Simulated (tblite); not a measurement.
# Geometry relaxation, with input and output: C2H10O3Si4 (part 1 of 3)

- system: C2H10O3Si4, SMILES C#C[SiH2]O[SiH](O[SiH3])O[SiH3]
- method: GFN2-xTB geometry optimisation, gas phase (tblite 0.8.0)

It belongs to a series of runs on one base structure; here: H on Si replaced by ethynyl.

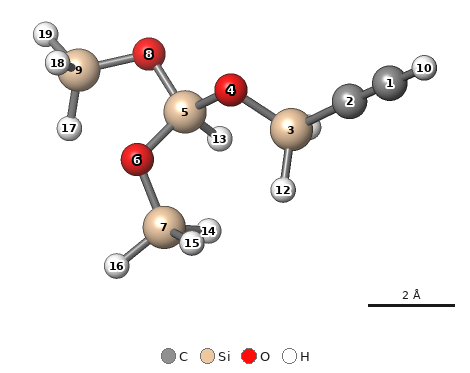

*The input geometry (ball-and-stick view, seen at a tilt; atoms are numbered from 1 in the order of the input).*

## Summary

```tsv
quantity	value
outcome	converged
total energy	−782.8679 eV
hardware	1 CPU thread, shared host
wall time	2.8 s
peak memory	0.17 GiB
```

## The input
```
{"job": {"kind": "relax", "xc": "GFN2-xTB", "basis": "xTB"}, "charge": 0, "multiplicity": 1}
C      4.977800    -0.138000    -0.261000
C      3.752900    -0.246300    -0.412100
Si     1.974100    -0.448700    -0.622400
O      1.092600     0.730200     0.249900
Si    -0.530200     0.652200    -0.342700
O     -1.505100    -0.276800     0.687400
Si    -1.393000    -1.948900     0.318900
O     -1.180700     2.238200    -0.438800
Si    -2.665100     2.225300     0.379800
H      6.022100    -0.048500    -0.145100
H      1.671900    -0.271800    -2.075500
H      1.621000    -1.835900    -0.218300
H     -0.477100     0.019300    -1.664200
H     -1.004800    -2.101400    -1.100000
H     -0.351900    -2.632400     1.114200
H     -2.680800    -2.551700     0.640300
H     -3.389000     1.006300     0.103100
H     -2.410200     2.297100     1.835900
H     -3.534400     3.341400    -0.041700
```

The first line tells a small driver script what to run in tblite; the rest is the geometry in Å.

Command:
```bash
OMP_NUM_THREADS=1 python <driver script> task.json out
```

## Output
```
step      E/eV     max force
  0    -780.69831    4.640
  1    -780.78712   12.216
  2    -781.47590    1.265
  3    -781.59550    0.891
  4    -781.74110    1.033
  5    -781.79800    1.040
  6    -781.96952    0.898
  7    -782.05203    0.781
  8    -782.10818    0.558
  9    -782.15123    0.404
 10    -782.19013    0.470
 11    -782.22893    0.475
 12    -782.28127    0.476
 13    -782.34124    0.445
 14    -782.39677    0.463
 15    -782.42581    0.380
 16    -782.44289    0.333
 17    -782.46508    0.354
 18    -782.49083    0.348
 19    -782.51263    0.401
 20    -782.52421    0.247
 21    -782.53088    0.193
 22    -782.53559    0.163
 23    -782.54521    0.213
 24    -782.55419    0.221
 25    -782.56624    0.221
 26    -782.57484    0.214
 27    -782.58101    0.183
 28    -782.58414    0.118
 29    -782.58652    0.119
 30    -782.58954    0.138
 31    -782.59360    0.193
 32    -782.59843    0.222
 33    -782.60305    0.182
 34    -782.60739    0.154
 35    -782.61212    0.158
 36    -782.61778    0.190
 37    -782.62465    0.231
 38    -782.63222    0.210
 39    -782.63967    0.156
 40    -782.64565    0.296
 41    -782.65325    0.276
 42    -782.66149    0.236
 43    -782.67232    0.227
 44    -782.67577    0.158
 45    -782.67904    0.132
 46    -782.68164    0.235
 47    -782.68688    0.287
 48    -782.69329    0.474
 49    -782.70013    0.256
 50    -782.70590    0.213
 51    -782.71218    0.215
 52    -782.71577    0.134
 53    -782.72141    0.178
 54    -782.72533    0.166
 55    -782.72961    0.158
 56    -782.73325    0.229
 57    -782.73579    0.153
 58    -782.73778    0.073
 59    -782.73862    0.077
 60    -782.73938    0.073
 61    -782.74034    0.070
 62    -782.74172    0.053
 63    -782.74296    0.058
 64    -782.74370    0.060
 65    -782.74406    0.042
 66    -782.74435    0.043
 67    -782.74476    0.043
 68    -782.74537    0.058
 69    -782.74609    0.083
 70    -782.74666    0.062
 71    -782.74703    0.040
 72    -782.74734    0.041
 73    -782.74779    0.049
 74    -782.74855    0.086
 75    -782.74971    0.116
 76    -782.75115    0.113
 77    -782.75249    0.115
 78    -782.75361    0.084
 79    -782.75472    0.087
 80    -782.75590    0.096
 81    -782.75714    0.121
 82    -782.75837    0.134
 83    -782.75957    0.117
 84    -782.76050    0.108
 85    -782.76119    0.110
 86    -782.76185    0.090
 87    -782.76277    0.086
 88    -782.76464    0.113
 89    -782.76579    0.095
 90    -782.76697    0.079
 91    -782.76823    0.090
 92    -782.76998    0.126
 93    -782.77012    0.267
 94    -782.77210    0.185
 95    -782.77384    0.180
 96    -782.77467    0.032
 97    -782.77515    0.059
 98    -782.77544    0.041
 99    -782.77572    0.049
100    -782.77642    0.061
101    -782.77731    0.074
102    -782.77805    0.059
103    -782.77851    0.066
104    -782.77887    0.079
105    -782.77935    0.073
106    -782.78006    0.073
107    -782.78120    0.116
108    -782.78205    0.089
109    -782.78314    0.096
110    -782.78390    0.053
111    -782.78435    0.074
112    -782.78499    0.064
113    -782.78598    0.067
114    -782.78788    0.131
115    -782.78978    0.148
116    -782.79169    0.222
117    -782.78772    0.412
118    -782.79330    0.198
119    -782.79344    0.406
120    -782.79520    0.105
121    -782.79596    0.099
122    -782.79688    0.151
123    -782.79782    0.116
124    -782.79858    0.066
125    -782.79918    0.086
126    -782.80019    0.113
127    -782.80137    0.084
128    -782.80236    0.105
129    -782.80330    0.114
130    -782.80406    0.143
131    -782.80513    0.154
132    -782.80712    0.135
133    -782.80985    0.105
134    -782.81344    0.150
135    -782.81446    0.312
136    -782.81759    0.208
137    -782.81973    0.143
138    -782.82118    0.116
139    -782.82333    0.110
140    -782.82512    0.105
141    -782.82732    0.118
142    -782.82884    0.126
143    -782.83077    0.129
144    -782.83251    0.138
145    -782.83435    0.140
146    -782.83623    0.131
147    -782.83778    0.083
148    -782.83886    0.090
149    -782.84006    0.060
150    -782.84073    0.089
151    -782.84144    0.051
152    -782.84227    0.067
153    -782.84331    0.082
154    -782.84455    0.102
155    -782.84572    0.108
156    -782.84670    0.089
157    -782.84766    0.066
158    -782.84879    0.107
159    -782.84999    0.083
160    -782.85116    0.072
161    -782.85192    0.062
162    -782.85267    0.063
163    -782.85339    0.078
164    -782.85402    0.074
165    -782.85450    0.048
166    -782.85492    0.041
167    -782.85539    0.051
168    -782.85596    0.066
169    -782.85661    0.063
170    -782.85732    0.060
171    -782.85802    0.068
172    -782.85870    0.080
173    -782.85942    0.112
174    -782.86029    0.119
175    -782.86122    0.108
176    -782.86210    0.064
177    -782.86273    0.061
178    -782.86319    0.123
179    -782.86361    0.047
180    -782.86421    0.053
181    -782.86478    0.056
182    -782.86530    0.049
183    -782.86560    0.054
184    -782.86577    0.048
185    -782.86594    0.066
186    -782.86615    0.070
187    -782.86642    0.082
188    -782.86668    0.068
189    -782.86688    0.057
190    -782.86704    0.054
191    -782.86720    0.030
192    -782.86733    0.037
193    -782.86742    0.019
194    -782.86748    0.017
195    -782.86756    0.018
196    -782.86763    0.022
197    -782.86769    0.028
198    -782.86773    0.025
199    -782.86777    0.018
200    -782.86781    0.013
201    -782.86785    0.013
202    -782.86788    0.014
203    -782.86790    0.013
204    -782.86792    0.009
```

## Trajectory as extended XYZ (Å, eV, eV/Å), 25 of the 205 frames kept, from step=0 to step=204
```
19
Properties=species:S:1:pos:R:3:forces:R:3 step=0 energy=-780.69831
C     4.9778   -0.1380   -0.2610   -3.4170  -0.2990  -0.4200
C     3.7529   -0.2463   -0.4121    4.5240   0.6730   0.7840
Si    1.9741   -0.4487   -0.6224   -1.2000   0.4320   0.1790
O     1.0926    0.7302    0.2499   -1.7070  -1.6740  -2.0600
Si   -0.5302    0.6522   -0.3427    0.5630   1.9650   1.5820
O    -1.5051   -0.2768    0.6874    1.8370  -1.0570  -1.9850
Si   -1.3930   -1.9489    0.3189   -0.0220   0.6930   0.5720
O    -1.1807    2.2382   -0.4388   -0.4960  -2.7470   1.0170
Si   -2.6651    2.2253    0.3798    0.3780   0.6750   0.1900
H     6.0221   -0.0485   -0.1451   -0.1210  -0.0160  -0.0260
H     1.6719   -0.2718   -2.0755    0.2850  -0.0670   0.4400
H     1.6210   -1.8359   -0.2183    0.0200   0.4470   0.0140
H    -0.4771    0.0193   -1.6642   -0.4760   0.6090   0.2280
H    -1.0048   -2.1014   -1.1000   -0.2540  -0.1320   0.2650
H    -0.3519   -2.6324    1.1142   -0.1610   0.3230  -0.0120
H    -2.6808   -2.5517    0.6403   -0.0870   0.3080  -0.0210
H    -3.3890    1.0063    0.1031   -0.2600  -0.0800  -0.1970
H    -2.4102    2.2971    1.8359    0.0330   0.0520  -0.4080
H    -3.5344    3.3414   -0.0417    0.5610  -0.1050  -0.1430
19
Properties=species:S:1:pos:R:3:forces:R:3 step=8 energy=-782.10818
C     4.9856   -0.1208   -0.2475    0.2620   0.0790   0.0850
C     3.7879   -0.1135   -0.2907   -0.2910  -0.1000  -0.0670
Si    2.0320   -0.4932   -0.6737   -0.1550   0.1880   0.0770
O     1.0562    0.5930    0.0520   -0.3590   0.3990  -0.1530
Si   -0.5055    0.6655   -0.3652   -0.1800  -0.2500   0.0220
O    -1.2598   -0.4529    0.5387   -0.0190   0.2840  -0.1520
Si   -1.3720   -2.0588    0.3261    0.0280   0.2890   0.0610
O    -1.2906    2.0557   -0.2010    0.2320  -0.0860   0.0500
Si   -2.7795    2.2164    0.4726    0.3780   0.0800  -0.1720
H     6.0255   -0.0553   -0.1525    0.2500   0.0530   0.0500
H     1.7713   -0.2878   -2.0899    0.1970  -0.1840  -0.2590
H     1.6195   -1.7923   -0.1656    0.1350  -0.2140  -0.0350
H    -0.6773    0.2733   -1.7653   -0.0020   0.2100   0.0560
H    -1.0822   -2.2196   -1.0903    0.0060  -0.4280  -0.1670
H    -0.3357   -2.5765    1.2034   -0.0100  -0.3170   0.0990
H    -2.7486   -2.3950    0.6655   -0.0190  -0.0070   0.0680
H    -3.4971    1.0096    0.0759   -0.2340   0.1060   0.1800
H    -2.3974    2.3424    1.8703   -0.3710   0.0400   0.1790
H    -3.3419    3.4190   -0.1552    0.1520  -0.1400   0.0790
19
Properties=species:S:1:pos:R:3:forces:R:3 step=17 energy=-782.46508
C     5.0117   -0.0348   -0.1682   -0.0070  -0.0340  -0.0410
C     3.8126   -0.0673   -0.2392    0.1870   0.1050   0.0040
Si    2.0933   -0.4622   -0.7363   -0.1680  -0.0280  -0.0740
O     1.0293    0.6707   -0.2705    0.0000   0.1350   0.0400
Si   -0.5655    0.6580   -0.4982    0.0950  -0.0030  -0.1660
O    -1.1574   -0.5672    0.3587    0.0050   0.0220  -0.2360
Si   -1.3684   -2.1709    0.3326   -0.0140   0.0890   0.0010
O    -1.2396    1.9862    0.0801   -0.0190  -0.0230   0.1280
Si   -2.7715    2.2564    0.5560    0.0240  -0.0270   0.0770
H     6.0578   -0.0048   -0.1056    0.1540   0.1120   0.1450
H     2.0364   -0.4782   -2.1862    0.0150  -0.0450  -0.3300
H     1.7399   -1.7593   -0.1823   -0.0870  -0.1850   0.1230
H    -0.8933    0.6013   -1.9253    0.0700  -0.1350   0.2340
H    -1.1608   -2.6613   -1.0267    0.0500  -0.0900  -0.0490
H    -0.4207   -2.7349    1.2832    0.0440  -0.0900   0.0540
H    -2.7561   -2.2493    0.7388   -0.2640  -0.2020   0.1050
H    -3.7112    1.1787    0.2258    0.1160   0.0350  -0.0320
H    -2.7079    2.4093    2.0019   -0.0080   0.0740   0.0770
H    -3.0385    3.4388   -0.2308   -0.1950   0.2900  -0.0590
19
Properties=species:S:1:pos:R:3:forces:R:3 step=26 energy=-782.57484
C     5.0365    0.0068   -0.1486   -0.1410   0.0460   0.0090
C     3.8459   -0.0494   -0.3207    0.1110   0.0070   0.0070
Si    2.1154   -0.4756   -0.8170    0.0190  -0.0210   0.0380
O     1.0619    0.6919   -0.3722   -0.1080  -0.1440   0.0250
Si   -0.5488    0.6571   -0.5142   -0.1070   0.0570  -0.1370
O    -1.1609   -0.6497    0.2038    0.0650   0.0330  -0.0920
Si   -1.4167   -2.2447    0.3244    0.0340   0.1490   0.0430
O    -1.2166    1.9318    0.2108    0.0010  -0.0710  -0.0510
Si   -2.7499    2.3316    0.5969    0.0360  -0.0300  -0.0540
H     6.0717    0.0988    0.0267   -0.0630   0.0420   0.0310
H     2.0981   -0.5699   -2.2796   -0.0660  -0.0030  -0.0150
H     1.7300   -1.7353   -0.1680    0.0220   0.0480  -0.0420
H    -0.9040    0.6367   -1.9350    0.0390   0.0220   0.2090
H    -1.1825   -2.8432   -0.9860   -0.0280  -0.0670  -0.0680
H    -0.4816   -2.7686    1.3116    0.0880  -0.0430   0.0790
H    -2.7947   -2.3331    0.7901   -0.0920  -0.0450  -0.0300
H    -3.6717    1.2631    0.2203   -0.0110  -0.0510  -0.0250
H    -2.7797    2.5288    2.0382    0.0940   0.0430   0.0850
H    -3.0622    3.5323   -0.1737    0.1060   0.0260  -0.0110
19
Properties=species:S:1:pos:R:3:forces:R:3 step=34 energy=-782.60739
C     5.0177    0.0866   -0.1036   -0.0740  -0.0030  -0.0150
C     3.8449   -0.0206   -0.3541   -0.0300   0.0200   0.0150
Si    2.1221   -0.4887   -0.8654    0.0580  -0.0360   0.0650
O     1.0333    0.6490   -0.4295    0.0610  -0.0200  -0.0290
Si   -0.5775    0.6486   -0.5512    0.0780  -0.0910  -0.0170
O    -1.1402   -0.7234    0.0750   -0.0700   0.0090  -0.0250
Si   -1.4192   -2.2941    0.3347   -0.0180   0.0430  -0.0090
O    -1.2137    1.8637    0.2866    0.0730  -0.0410   0.0080
Si   -2.7287    2.3482    0.6282    0.0660   0.0060  -0.0350
H     6.0435    0.1968    0.1225   -0.1440   0.0540  -0.0010
H     2.1024   -0.6260   -2.3288   -0.0530   0.0390   0.0700
H     1.7619   -1.7354   -0.1774    0.0410   0.0200  -0.0620
H    -0.9625    0.7484   -1.9482    0.0020  -0.0280   0.0060
H    -1.2479   -2.9955   -0.9330    0.0740  -0.0600  -0.0920
H    -0.4939   -2.7812    1.3562    0.0240   0.0410   0.0030
H    -2.8091   -2.3583    0.7693   -0.0940   0.0070   0.0700
H    -3.6768    1.3124    0.2210   -0.0220   0.0170   0.0530
H    -2.7437    2.6166    2.0588    0.0390  -0.0540   0.0790
H    -2.9225    3.5622   -0.1534   -0.0090   0.0780  -0.0850
19
Properties=species:S:1:pos:R:3:forces:R:3 step=42 energy=-782.66149
C     4.9135    0.2261   -0.0384    0.1730   0.0690   0.0740
C     3.7846    0.0293   -0.3960   -0.2340  -0.0270  -0.0020
Si    2.0998   -0.5360   -0.9044    0.0990  -0.1070  -0.0040
O     1.0131    0.5722   -0.4227   -0.0340  -0.0780   0.0110
Si   -0.5871    0.5816   -0.5970   -0.0480  -0.1260   0.1810
O    -1.2439   -0.8028   -0.0890    0.0590  -0.0140  -0.0910
Si   -1.4572   -2.3603    0.3154   -0.0190   0.1500   0.0300
O    -1.1296    1.7784    0.3213   -0.1020   0.0590   0.0750
Si   -2.5995    2.3850    0.6463   -0.0380   0.1280  -0.0230
H     5.8945    0.4324    0.2814    0.0180   0.0400  -0.0230
H     1.9826   -0.6461   -2.3552    0.0470  -0.0110  -0.1100
H     1.8391   -1.8151   -0.2404   -0.0420  -0.0280   0.0050
H    -0.9784    0.8027   -1.9685    0.0100  -0.0690  -0.1800
H    -1.2595   -3.1802   -0.8816    0.0610   0.0350  -0.0220
H    -0.5040   -2.7161    1.3717   -0.0500   0.0330  -0.0550
H    -2.8501   -2.4257    0.7629    0.0440   0.0120   0.0220
H    -3.6382    1.4190    0.2852    0.0190   0.0340   0.0190
H    -2.5655    2.6597    2.0753    0.0210  -0.0110   0.0730
H    -2.7240    3.6052   -0.1585    0.0160  -0.0890   0.0180
```

Hardware: one thread of Arm Neoverse V1. The machine was shared with other jobs.
